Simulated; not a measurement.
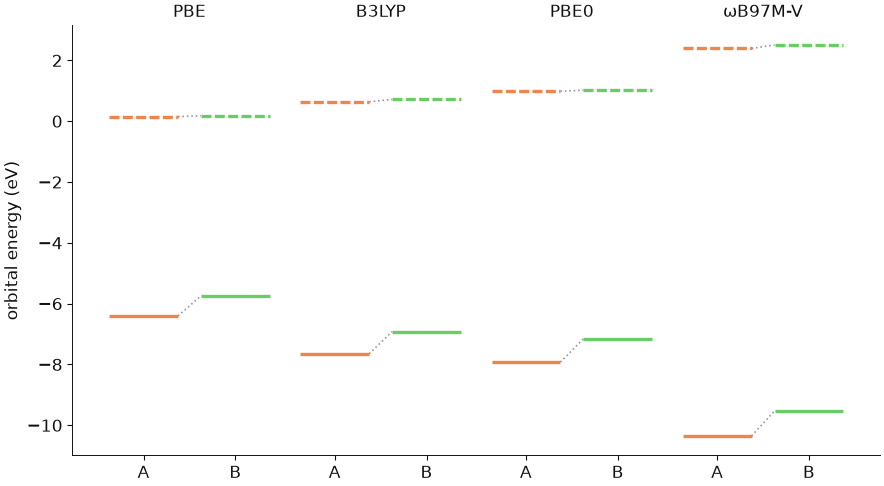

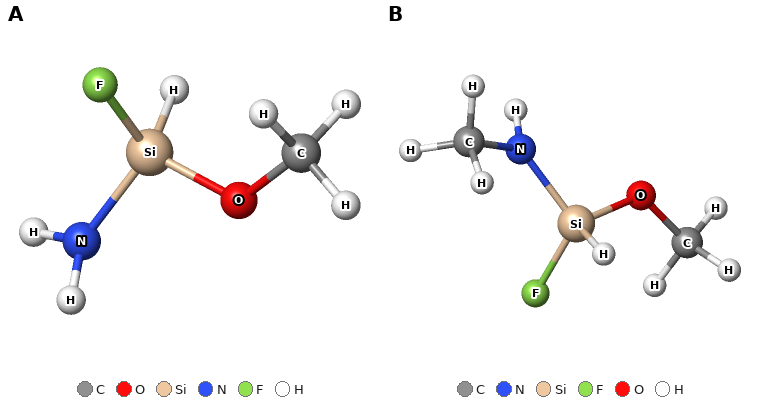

One change: A, CH₆FNOSi (SMILES CO[Si@@H](N)F), becomes B, C₂H₈FNOSi (SMILES CN[Si@@H](F)OC). H on N is replaced by CH₃. HOMO (solid) and LUMO (dashed) computed in def2-TZVPP at PBE0-D4/def2-TZVP geometries, both minima by their frequencies, gas phase. Empty levels above zero depend strongly on the basis.

### What does the change do to HOMO and LUMO?

PBE: the HOMO rises by 0.66 eV, the LUMO rises by 0.02 eV, and the separation goes from 6.56 to 5.92 eV. B3LYP: the HOMO rises by 0.73 eV, the LUMO rises by 0.08 eV, and the separation goes from 8.29 to 7.63 eV. PBE0: the HOMO rises by 0.76 eV, the LUMO rises by 0.03 eV, and the separation goes from 8.91 to 8.18 eV. ωB97M-V: the HOMO rises by 0.82 eV, the LUMO rises by 0.12 eV, and the separation goes from 12.74 to 12.04 eV.

### Do the functionals agree on the effect?

They agree on the direction for both levels; the HOMO shift lies between 0.66 and 0.82 eV and the LUMO shift between 0.02 and 0.12 eV, while the separations themselves differ by up to 6.2 eV between functionals.

Known limits of this run: one conformer of each flexible molecule.
